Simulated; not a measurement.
# ZnBr2 (model cell, started as rutile): a soft mode frozen in, part 2 of 3

Aim: this structure of ZnBr2 (model cell, started as rutile) is to be tested for unstable modes, and one is followed downhill.

DFT PBEsol, scalar-relativistic, plane waves, PAW.

So far. Step 2 (The dispersion): Symmetry leaves 2 wavevectors to solve. The lowest mode among them, the acoustic zeros apart, lies at q = (0, 0, -0.5) and is imaginary, 51.0i cm⁻¹, so the energy falls along it. Step 3 (The mode frozen in, largest atomic shift 0 Å): At this level the gap is 1.79 eV on the k-mesh of the self-consistent run, which can miss the band edges.

The structure was built from a prototype and need not be the compound's stable phase.

## Step 4: The mode frozen in, largest atomic shift 0.22 Å

The atoms are moved along the unstable eigenvector, the largest shift by 0.22 Å, with the cell fixed.

input.yaml

```yaml
crystal:
  lattice:
    - [6.3778174714, 0.0, 0.0]
    - [0.0, 6.3778174714, 0.0]
    - [0.0, 0.0, 3.7095408363]
  atoms:
    - { symbol: Zn, position: [-0.0276978461, -0.0205597643, 0.0] }
    - { symbol: Zn, position: [0.4723021539, 0.5205597643, 0.5] }
    - { symbol: Br, position: [0.3216854138, 0.3081626791, 0.0] }
    - { symbol: Br, position: [0.7009778469, 0.6874551122, 0.0] }
    - { symbol: Br, position: [0.8216854138, 0.1918373209, 0.5] }
    - { symbol: Br, position: [0.2009778469, 0.8125448878, 0.5] }
kpoints:
  mp_grid: { grid: [4, 4, 6] }
hamiltonian:
  xc: pbesol
scf:
  occupations: { method: gaussian, width: 0.02 }
output:
  forces: true
  stress: true
  eigenvalues: true
```

Started as:

```sh
$ dft run input.yaml --threads 8 --pin off --max-ram 14336MiB --backend cpu --events-out ev --progress --plain --runs-dir out
```

Numbers of over 12 decimals in the logs are rounded to 6 here.

The log of the run:

```text
[...]
Crystal: 6 atoms, lattice volume = 150.891 Å³
Basis set: ecut = 420 eV, 2969 PW (Γ), exchange–correlation on 90×90×50 points (8 copies of the dense FFT grid, shifted against one another)
Bands: 32, of which v1, the nominal top of the filled ones, is band 26 counted from 1 (25 counted from 0)
Symmetry: 4 space group operations
[...]
k-points: 36 of 96 (time reversal used)
[...]
k-point 0: bands = [... 22 lower, 3.4397, 3.4432, 3.4808, 3.8395, 5.6534, 8.3875, 9.3337, 9.3669, ... 1 higher]
  k-point 1: bands = [... 22 lower, 2.5458, 3.4694, 3.4938, 3.7103, 6.5084, 9.1220, 9.7561, 10.3481, ... 1 higher]
  k-point 2: bands = [... 22 lower, 1.9212, 3.1547, 3.1980, 3.3163, 6.8632, 8.5682, 10.3734, 11.0823, ... 1 higher]
  k-point 35: bands = [... 22 lower, 2.9232, 2.9232, 3.0542, 3.0542, 6.7086, 6.7086, 10.2452, 10.2452, ... 1 higher]
[key lines of the parts left out:]
SCF converged after 7 iterations
Free energy (F): -17512.176235 eV
Fermi energy:    4.746463 eV
P = ⅓ Tr σ = 0.3140 GPa (3.140 kbar)
```

It took 2.4 s on 8 threads of Intel Xeon 6975P-C (Granite Rapids), shared host; peak memory 0.57 GiB; 13 s of CPU time.

This step gave:

```yaml
pressure: 0.3140 GPa
gap_on_the_k_mesh: 1.814 eV
energy_from_the_undistorted_cell: -2.556 meV/atom
```

The energy, extrapolated to zero smearing, is -2.56 meV/atom against the undistorted cell.

The run ends at a pressure of 0.31 GPa, with forces up to 0.16 eV/Å.

## Step 5: Energy along the mode, all amplitudes (two of the runs are shown above)

An imaginary frequency means negative curvature, so the energy should fall and then rise again as anharmonic terms take over.

This step gave:

```yaml
depth_at_the_lowest_point_sampled: 2.556 meV/atom
largest_atomic_shift_at_that_point: 0.22 Å
```

Table of energy from the parent by largest atomic shift:

```
largest atomic shift (Å)  energy from the parent (meV/atom)
                   0.000                                  0
                   0.040                             -0.171
                   0.080                             -0.648
                   0.140                              -1.69
                   0.220                              -2.56
                   0.320                               1.34
                   0.450                               29.7
```

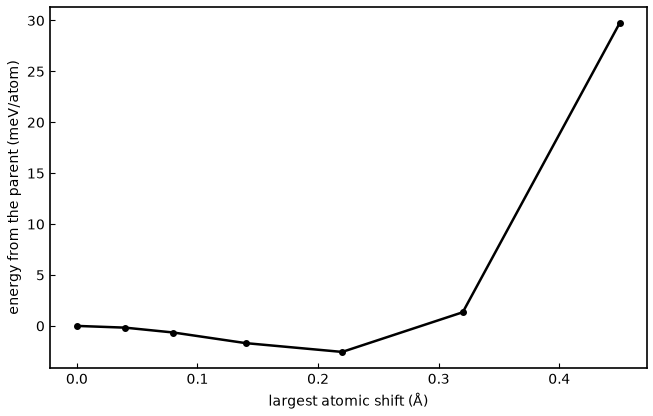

Energy from the parent against largest atomic shift.

Displacement at unit largest shift by atom:

```
atom  x (Å)  y (Å)  z (Å)  size
 Zn1  -0.80  -0.60   0.00  1.00
 Zn2  -0.80   0.60   0.00  1.00
 Br3   0.33  -0.06   0.00  0.34
 Br4   0.33  -0.06   0.00  0.34
 Br5   0.33   0.06   0.00  0.34
 Br6   0.33   0.06   0.00  0.34
```

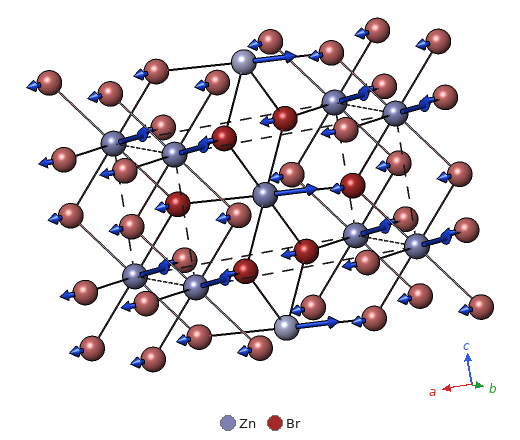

Displacement at unit largest shift as arrows, the longest 1.00 Å. Some periodic images of atoms are drawn too.

The lowest of the steps tried is at 0.22 Å, 2.56 meV/atom below the parent; the bottom of the well need not coincide with a step.

## Step 6: Relaxation from the frozen mode

Starting from the lowest point found, all atoms and the cell are let go, so that strain and other modes of the same symmetry can join in.

Changes to input.yaml since step 4:

```diff
@@ -17,3 +17,3 @@
 scf:
-  occupations: { method: gaussian, width: 0.02 }
+  occupations: { method: fixed }
 output:
@@ -22 +22,6 @@
   eigenvalues: true
+relax:
+  adjacent_minimum: "off"
+  f_tol: 0.002
+  max_steps: 120
+  cell: { stress_tol: 0.03 }
```

The log of the run:

```text
[...]
Crystal: 6 atoms, lattice volume = 150.891 Å³
Basis set: ecut = 420 eV, 2969 PW (Γ), exchange–correlation on 90×90×50 points (8 copies of the dense FFT grid, shifted against one another)
Bands: 32, of which v1, the nominal top of the filled ones, is band 26 counted from 1 (25 counted from 0)
Symmetry: 4 space group operations
[...]
k-points: 36 of 96 (time reversal used)
[...]
SCF iter   1: F=—  HF=-17512.180033 eV  |F-HF|=—  |Δ(HF+E_count)|=         —  Δρ=3.37e-3  dr2=1.65e-2  ethr=1.77e-3  ⟨swp⟩=6.3  Hψ=5199  notcnv=0  defer=143
[...]
SCF iter   7: F=-17512.176235 eV  HF=-17512.176235 eV  |F-HF|=5.13e-9  |Δ(HF+E_count)|=   2.68e-7  Δρ=2.26e-6  dr2=8.28e-9  ethr=1.92e-10  ⟨swp⟩=13.1  Hψ=7013  notcnv=0
SCF 1 converged in 7 iterations: F = -17512.176235 eV  dr2 = 8.28e-9
[...]
relax step   1: F+E_penalty+E_count = -17512.17623516 eV  Δ(F+E_penalty+E_count) = +0.000e0 eV  max|allowed force component| = 1.444e-1 eV/Å  Δτ_max = 0.0000 Å  P = +0.314 GPa  Ω = 150.891 Å³  (7 SCF iters, dr2 threshold 1.00e-7 eV, accepted)
Crystal: 6 atoms, lattice volume = 154.227 Å³
Basis set: ecut = 420 eV, 3017 PW (Γ), exchange–correlation on 90×90×50 points (8 copies of the dense FFT grid, shifted against one another)
[...]
iter 1 solved again at ethr=2.39e-5 eV; its pass at ethr=3.10e-3 eV (dr2=1.24e-2 eV) is discarded
[...]
SCF iter   6: F=-17512.189227 eV  HF=-17512.189227 eV  |F-HF|=4.87e-8  |Δ(HF+E_count)|=   7.79e-7  Δρ=5.74e-6  dr2=6.94e-8  ethr=1.15e-9  ⟨swp⟩=12.1  Hψ=6921  notcnv=0
SCF 2 converged in 6 iterations: F = -17512.189227 eV  dr2 = 6.94e-8
[...]
relax step   2: F+E_penalty+E_count = -17512.18922700 eV  Δ(F+E_penalty+E_count) = -1.299e-2 eV  max|allowed force component| = 8.162e-2 eV/Å  Δτ_max = 0.0460 Å  P = -0.009 GPa  Ω = 154.227 Å³  energy of the carried Pulay correction = -9.259e-4 eV  (6 SCF iters, dr2 threshold 6.00e-7 eV, accepted)
Crystal: 6 atoms, lattice volume = 156.061 Å³
Basis set: ecut = 420 eV, 3085 PW (Γ), exchange–correlation on 90×90×50 points (8 copies of the dense FFT grid, shifted against one another)
[...]
SCF iter   6: F=-17512.200104 eV  HF=-17512.200104 eV  |F-HF|=1.82e-8  |Δ(HF+E_count)|=   4.05e-7  Δρ=5.73e-6  dr2=6.65e-8  ethr=1.15e-9  ⟨swp⟩=12.2  Hψ=6705  notcnv=0
SCF 3 converged in 6 iterations: F = -17512.200104 eV  dr2 = 6.65e-8
relax step   3: F+E_penalty+E_count = -17512.20010432 eV  Δ(F+E_penalty+E_count) = -1.088e-2 eV  max|allowed force component| = 1.020e-1 eV/Å  Δτ_max = 0.0248 Å  P = -0.162 GPa  Ω = 156.061 Å³  energy of the carried Pulay correction = -1.427e-3 eV  (6 SCF iters, dr2 threshold 6.00e-7 eV, accepted)
[... from here on, the SCF cycles and remarks between the steps are left out ...]
relax step   4: F+E_penalty+E_count = -17512.25279152 eV  Δ(F+E_penalty+E_count) = -5.269e-2 eV  max|allowed force component| = 1.496e-1 eV/Å  Δτ_max = 0.1729 Å  P = +0.219 GPa  Ω = 160.358 Å³  energy of the carried Pulay correction = -2.577e-3 eV  (7 SCF iters, dr2 threshold 6.00e-7 eV, accepted)
relax step   5: F+E_penalty+E_count = -17512.27839008 eV  Δ(F+E_penalty+E_count) = -2.560e-2 eV  max|allowed force component| = 2.291e-1 eV/Å  Δτ_max = 0.1923 Å  P = +0.445 GPa  Ω = 162.753 Å³  energy of the carried Pulay correction = -3.204e-3 eV  (7 SCF iters, dr2 threshold 6.00e-7 eV, accepted)
relax step   6: F+E_penalty+E_count = -17512.28379161 eV  Δ(F+E_penalty+E_count) = -5.402e-3 eV  max|allowed force component| = 4.138e-1 eV/Å  Δτ_max = 0.0591 Å  P = -0.383 GPa  Ω = 163.042 Å³  energy of the carried Pulay correction = -3.279e-3 eV  (7 SCF iters, dr2 threshold 6.00e-7 eV, accepted)
relax step   7: F+E_penalty+E_count = -17512.31092451 eV  Δ(F+E_penalty+E_count) = -2.713e-2 eV  max|allowed force component| = 2.621e-2 eV/Å  Δτ_max = 0.0623 Å  P = -0.109 GPa  Ω = 161.401 Å³  energy of the carried Pulay correction = -2.851e-3 eV  (7 SCF iters, dr2 threshold 6.00e-7 eV, accepted)
relax step   8: F+E_penalty+E_count = -17512.31178951 eV  Δ(F+E_penalty+E_count) = -8.650e-4 eV  max|allowed force component| = 1.926e-2 eV/Å  Δτ_max = 0.0138 Å  P = +0.048 GPa  Ω = 160.421 Å³  energy of the carried Pulay correction = -2.593e-3 eV  (7 SCF iters, dr2 threshold 4.92e-8 eV, accepted)
relax step   9: F+E_penalty+E_count = -17512.31156616 eV  Δ(F+E_penalty+E_count) = +2.233e-4 eV  max|allowed force component| = 2.968e-2 eV/Å  Δτ_max = 0.0162 Å  P = -0.004 GPa  Ω = 159.741 Å³  energy of the carried Pulay correction = -2.413e-3 eV  (6 SCF iters, dr2 threshold 2.32e-8 eV, rejected (line search))
relax step  10: F+E_penalty+E_count = -17512.31208736 eV  Δ(F+E_penalty+E_count) = -2.979e-4 eV  max|allowed force component| = 2.446e-3 eV/Å  Δτ_max = 0.0077 Å  P = -0.011 GPa  Ω = 160.204 Å³  energy of the carried Pulay correction = -2.536e-3 eV  (9 SCF iters, accepted)
relax step  11: F+E_penalty+E_count = -17512.31211830 eV  Δ(F+E_penalty+E_count) = -3.094e-5 eV  max|allowed force component| = 1.545e-3 eV/Å  Δτ_max = 0.0026 Å  P = -0.002 GPa  Ω = 160.116 Å³  energy of the carried Pulay correction = -2.513e-3 eV  (7 SCF iters, dr2 threshold 3.74e-10 eV, accepted)
relax step  12: F+E_penalty+E_count = -17512.31674374 eV  Δ(F+E_penalty+E_count) = -4.625e-3 eV  max|allowed force component| = 9.528e-4 eV/Å  Δτ_max = 0.0000 Å  P = +0.032 GPa  Ω = 160.116 Å³  stress off target by 9.81e-2 GPa  SCF on the basis re-selected at this cell (its energy is not comparable with the rows above)  (8 SCF iters)
relax step  13: F+E_penalty+E_count = -17512.31699877 eV  Δ(F+E_penalty+E_count) = -2.550e-4 eV  max|allowed force component| = 1.315e-3 eV/Å  Δτ_max = 0.0084 Å  P = +0.012 GPa  Ω = 160.755 Å³  energy of the carried Pulay correction = -1.740e-4 eV  (6 SCF iters, dr2 threshold 2.41e-8 eV, accepted)
relax step  14: F+E_penalty+E_count = -17512.31697482 eV  Δ(F+E_penalty+E_count) = +2.394e-5 eV  max|allowed force component| = 1.080e-3 eV/Å  Δτ_max = 0.0092 Å  P = +0.004 GPa  Ω = 161.416 Å³  energy of the carried Pulay correction = -3.541e-4 eV  (7 SCF iters, dr2 threshold 4.09e-9 eV, accepted)
Basis set: ecut = 420 eV, 3093 PW (Γ), exchange–correlation on 90×100×50 points (8 copies of the dense FFT grid, shifted against one another)
[...]
SCF iter   1: F=—  HF=-17512.316774 eV  |F-HF|=—  |Δ(HF+E_count)|=         —  Δρ=1.34e-4  dr2=6.97e-7  ethr=8.42e-7  ⟨swp⟩=4.1  Hψ=8332  notcnv=0  defer=144
eigensolver tolerance schedule: the retry pair's looser diagonalisation over-reported the residual by 627.72 of it (diagonalisation noise at 0.21 of the residual, at the tolerance the schedule requests for it); recorded, not acted on — ethr = c·dr2/N_el stays at c = 1.0e-1
[...]
SCF iter   2: F=—  HF=-17512.317193 eV  |F-HF|=—  |Δ(HF+E_count)|=   4.18e-4  Δρ=6.82e-5  dr2=2.52e-7  ethr=1.34e-9  ⟨swp⟩=2.7  Hψ=2402  notcnv=0  defer=144
[...]
SCF iter   7: F=-17512.317331 eV  HF=-17512.317331 eV  |F-HF|=3.64e-12  |Δ(HF+E_count)|=  8.69e-10  Δρ=5.83e-8  dr2=8.02e-12  ethr=1.00e-12  ⟨swp⟩=14.3  Hψ=8106  notcnv=0
SCF 15 converged in 7 iterations: F = -17512.317331 eV  dr2 = 8.02e-12
relax step  15: F+E_penalty+E_count = -17512.31733137 eV  Δ(F+E_penalty+E_count) = -3.565e-4 eV  max|allowed force component| = 1.111e-3 eV/Å  Δτ_max = 0.0000 Å  P = +0.003 GPa  Ω = 161.416 Å³  stress off target by 6.24e-3 GPa  SCF on the basis re-selected at this cell (its energy is not comparable with the rows above)  (7 SCF iters)
[...]
SCF converged after 7 iterations
Free energy (F): -17512.317331 eV
[...]
Internal energy: -17512.317331 eV  (E = F + TS)
E sigma→0 (E₀):  -17512.317331 eV
Fermi energy:    3.042968 eV
[...]
--- Forces (eV/Å), atoms counted from 1 ---
  atom   1  Zn    -0.00067904    -0.00093759     0.00000000
  atom   2  Zn    -0.00067904     0.00093759     0.00000000
  atom   3  Br    -0.00043168     0.00018683     0.00000000
  atom   4  Br     0.00111045     0.00080856     0.00000000
  atom   5  Br    -0.00043168    -0.00018683     0.00000000
  atom   6  Br     0.00111045    -0.00080856     0.00000000
  max |Σ_I F_I| component: 5.54e-7 eV/Å
--- Stress (GPa, compression-positive) ---
        0.006241       0.000000       0.000000
        0.000000       0.001989       0.000000
        0.000000       0.000000       0.000027
  P = ⅓ Tr σ = 0.0028 GPa (0.028 kbar)
--- Band table (eV; the first three rows and the last of 36) ---
  k-point 0: bands = [... 22 lower, 2.6262, 2.8858, 2.9314, 2.9641, 5.5741, 7.6133, 8.4254, 9.3081, ... 2 higher]
  k-point 1: bands = [... 22 lower, 2.0989, 2.3173, 2.6994, 2.9713, 6.3987, 8.1541, 9.0198, 9.1719, ... 2 higher]
  k-point 2: bands = [... 22 lower, 2.0178, 2.2444, 2.3704, 2.8693, 6.5664, 7.6482, 9.1516, 9.5167, ... 2 higher]
  k-point 35: bands = [... 22 lower, 2.2220, 2.2220, 2.5056, 2.5056, 6.4625, 6.4625, 8.9819, 8.9819, ... 2 higher]
--- Relaxed structure (13 steps of the walk, 12 accepted, 2 SCFs on fresh bases) ---
  F+E_penalty+E_count = -17512.31733137 eV   max|allowed force component| = 1.111e-3 eV/Å   (the final SCF, on the basis selected at the relaxed cell)
  cell:  # Å, volume = 161.4162 Å³
    - [6.171298, 0.0, 0.0]
    - [0.0, 7.200718, 0.0]
    - [0.0, 0.0, 3.632409]
  atoms:
    - { symbol: Zn, position: [-0.054419, -0.064528, 0.0] }
    - { symbol: Zn, position: [0.445581, 0.564528, 0.500000] }
    - { symbol: Br, position: [0.299454, 0.373100, 0.0] }
    - { symbol: Br, position: [0.749930, 0.638486, 0.0] }
    - { symbol: Br, position: [0.799454, 0.126900, 0.500000] }
    - { symbol: Br, position: [0.249930, 0.861514, 0.500000] }
```

Wall time 40 s (8 threads); peak memory 0.68 GiB; 4 min of CPU time.

Relaxation path:

```
step  energy less that of the first step (eV)  largest force component (eV/Å)  pressure (GPa)  volume (Å³)
   1                                   0.0000                          0.1444            0.31       150.89
   2                                  -0.0130                          0.0816           -0.01       154.23
   3                                  -0.0239                          0.1020           -0.16       156.06
   4                                  -0.0766                          0.1496            0.22       160.36
   5                                  -0.1022                          0.2291            0.45       162.75
   6                                  -0.1076                          0.4138           -0.38       163.04
   7                                  -0.1347                          0.0262           -0.11       161.40
   8                                  -0.1356                          0.0193            0.05       160.42
   9                                  -0.1353                          0.0297            0.00       159.74
  10                                  -0.1359                          0.0024           -0.01       160.20
  11                                  -0.1359                          0.0015            0.00       160.12
 12*                                  -0.1405                          0.0010            0.03       160.12
  13                                  -0.1408                          0.0013            0.01       160.75
  14                                  -0.1407                          0.0011            0.00       161.42
 15*                                  -0.1411                          0.0011            0.00       161.42
```

Relaxation steps marked * repeat the geometry before them on a plane-wave basis chosen anew for their cell, so energy and pressure can jump there. Relaxation step 9 was tried and not accepted.

Forces are held to the 4 operations that the run works with; a distortion that breaks them can't arise in this run.

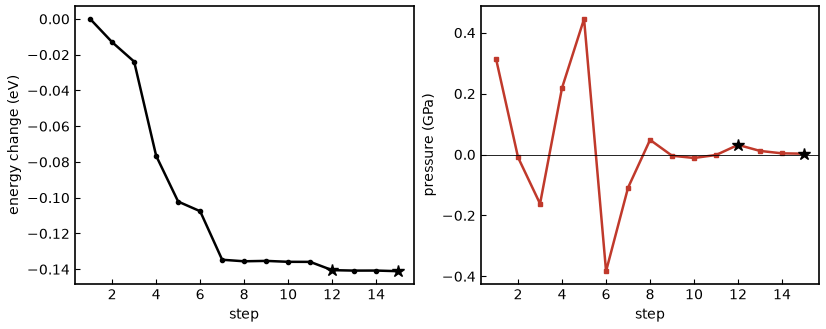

Energy and pressure along the relaxation. Stars mark steps on a basis chosen anew.

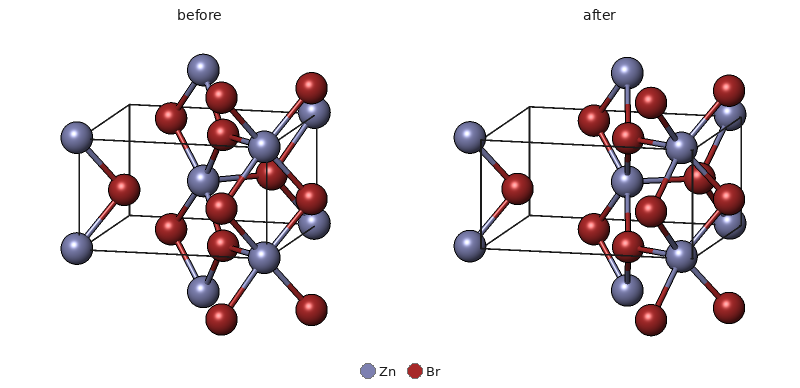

The structure before and after the relaxation, drawn at the same scale.

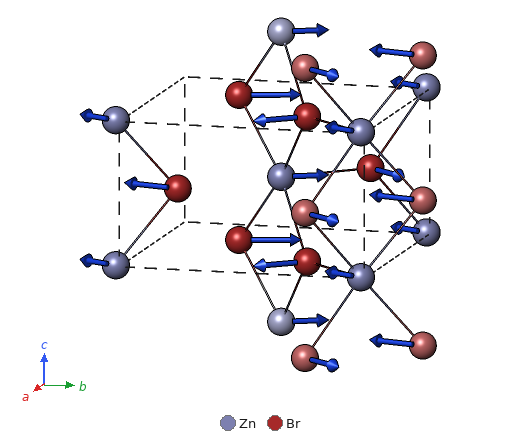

Displacements in the relaxation, exaggerated, measured against the changing cell; the longest in the cell stands for 0.49 Å. Some periodic images of atoms are drawn too.

```
     cell as run  before  after   change
           a (Å)   6.378  6.171   -3.2 %
           b (Å)   6.378  7.201  +12.9 %
           c (Å)   3.710  3.632   -2.1 %
volume (Å³/atom)   25.15  26.90   +7.0 %
```

The atoms that moved most (Å, as changes of fractional coordinates times the final cell):

```
atom      dx      dy     dz  length
 Br5  -0.137  -0.468  0.000   0.487
 Br3  -0.137   0.468  0.000   0.487
 Br4   0.302  -0.353  0.000   0.464
 Br6   0.302   0.353  0.000   0.464
 Zn2  -0.165   0.317  0.000   0.357
 Zn1  -0.165  -0.317  0.000   0.357
```

The relaxed structure:

```xyz
6
Lattice="6.1713 0.0000 0.0000 0.0000 7.2007 0.0000 0.0000 0.0000 3.6324" Properties=species:S:1:pos:R:3 pbc="T T T"
Zn   -0.3358   -0.4647    0.0000
Zn    2.7498    4.0650    1.8162
Br    1.8480    2.6866    0.0000
Br    4.6280    4.5976    0.0000
Br    4.9337    0.9138    1.8162
Br    1.5424    6.2035    1.8162
```

Numbers from this step:

| Item | Value |
| --- | --- |
| pressure | 0.002752 GPa |
| gap on the k-mesh | 2.531 eV |
| volume per atom | 26.90 Å³ |

The distorted start has space group Pmn2_1; the relaxation ends in Pmn2_1.

[end of part 2 of 3]

[Logs are printed without paths, hosts, clocks, repeated set-up lines and the standing remarks that a program may print on its own settings, such as how far it seeks lower states.]

[Hosts, paths, dates, database ids (printed as entryN), source tags and the programs' standing remarks are cut or masked in the printed files.]
